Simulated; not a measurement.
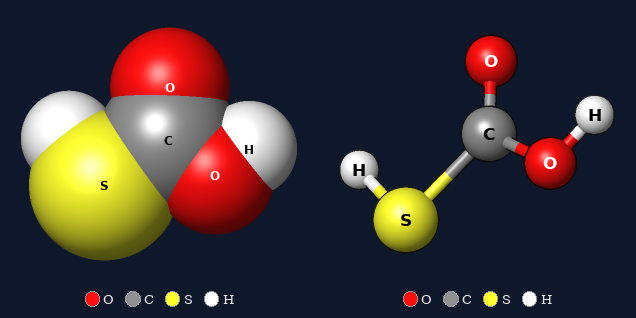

Both panels show the same species.

Description:

The molecule is CH₂O₂S. This geometry has Cs symmetry. All atoms lie on one plane. Coordination: 1 C trigonal planar; 1 O bent; 1 S bent.

More results for the same structure follow; atom numbers are the same in all pictures, views and colours differ. The computed structure is the end point of a PBE0-D4/def2-TZVP optimisation.

Shape

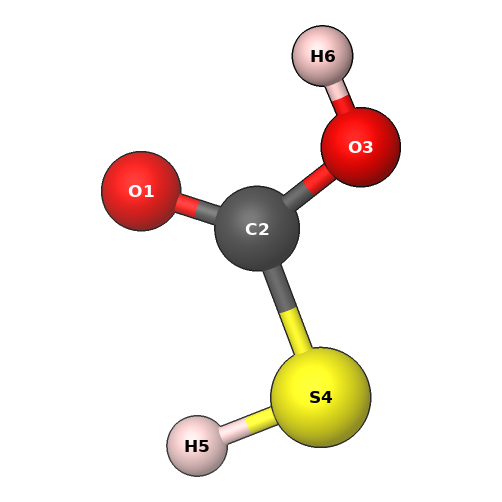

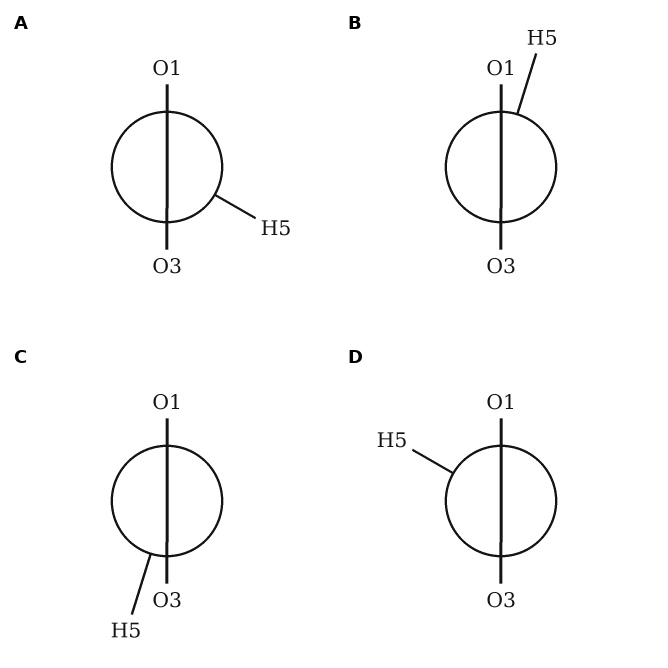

Depth is shown by fading: the farther an atom, the more it takes the colour of the background. Bonds that would overlap in a projection are set slightly apart.

**Which Newman projection shows the view along C2–S4, with C2 in front?**

B. The torsion angle O3–C2–S4–H5 is 180°, antiperiplanar (anti).

Dipole moment

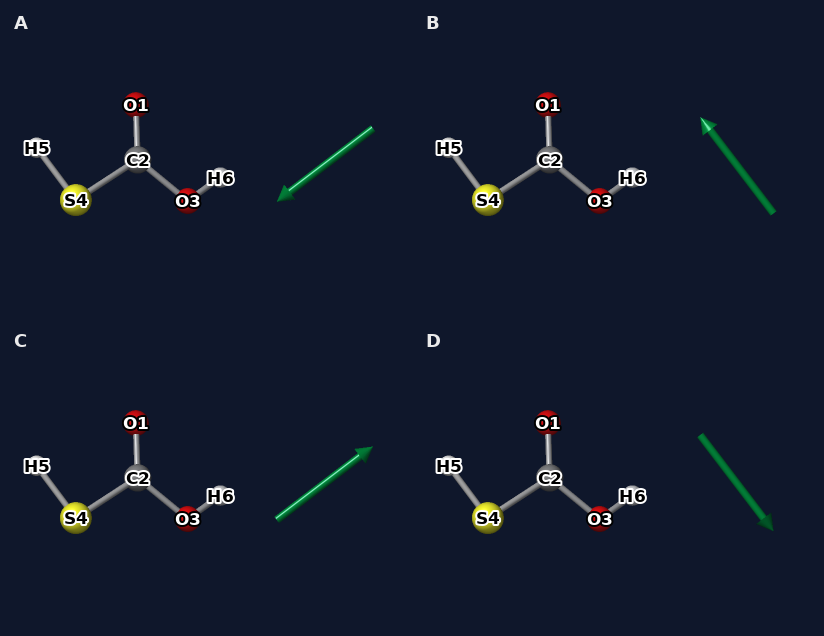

The same molecule four times, each with an arrow. Level of theory: RKS PBE0-D4/def2-TZVP.

**Which arrow points along the dipole moment, from the negative to the positive end?**

D. The dipole moment is 0.63 D; it points from the side of H5 to the side of O3, H6 (the outermost atoms at the two ends).

Thermal motion

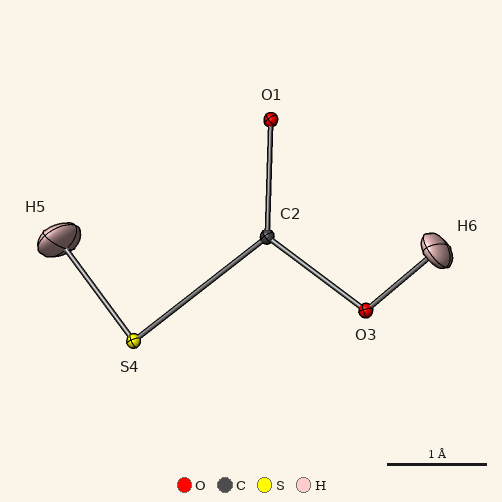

Displacement ellipsoids at the 50 % level, from the internal vibrations of the free molecule (harmonic, no overall translation or rotation; no half-axis is drawn under 0.075 Å). Vibrations computed with RKS PBE0-D4/def2-TZVP. Temperature: 298 K.

**Which atom has the largest mean-square displacement?**

H5, with U_eq = 0.0304 Å².

**Does H5 move more along its bond or across it?**

Across it: the root-mean-square amplitude is 0.079 Å along the bond and up to 0.254 Å across, since bending and torsion are softer than stretching.

List U_eq and the three principal root-mean-square amplitudes for each kind of atom.

| atom | U_eq (Å²) | rms amplitudes (Å) |
| --- | --- | --- |
| O1 | 0.00093 | 0.016, 0.028, 0.041 |
| C2 | 0.0014 | 0.034, 0.037, 0.043 |
| O3 | 0.0011 | 0.019, 0.028, 0.045 |
| S4 | 0.00038 | 0.010, 0.018, 0.027 |
| H5 | 0.0304 | 0.079, 0.144, 0.254 |
| H6 | 0.0186 | 0.076, 0.129, 0.183 |

Charges

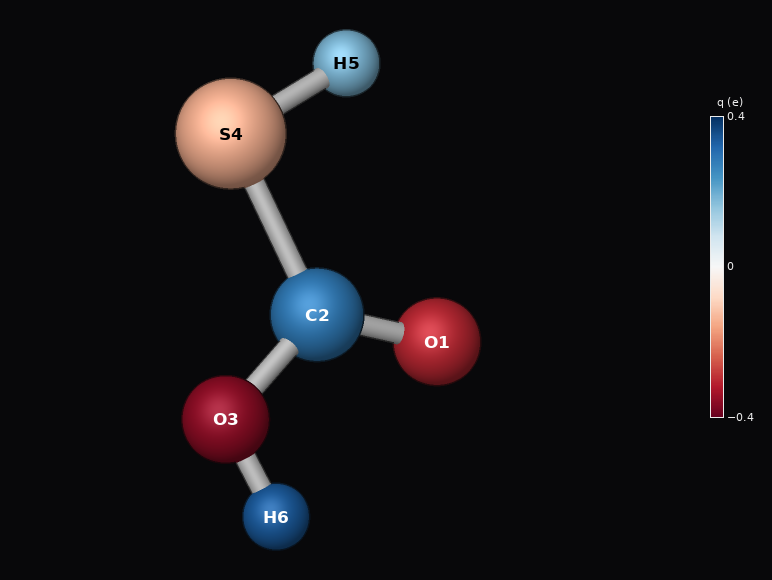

Atoms are coloured by their Mulliken charges. Level of theory: RKS PBE0-D4/def2-TZVP.

List the Mulliken charges.

```
atom  value (e)
  O1      −0.30
  C2       0.28
  O3      −0.35
  S4      −0.14
  H5       0.18
  H6       0.34
```

Mulliken values depend strongly on the basis set and can even reverse the polarity of a bond.

Wall times with 6 atoms in the input: PBE0-D4/def2-TZVP relaxation, 9 s; PBE0-D4/def2-TZVP vibrational analysis, 25 s. They ran on 4 threads of Arm Neoverse V2. Launch command: `dft run in.yaml --threads 4 --pin off --events-out ev --progress --plain --max-ram 9574MiB`. This isn't a like-for-like benchmark. The hosts were shared with other jobs. The program was a development build.
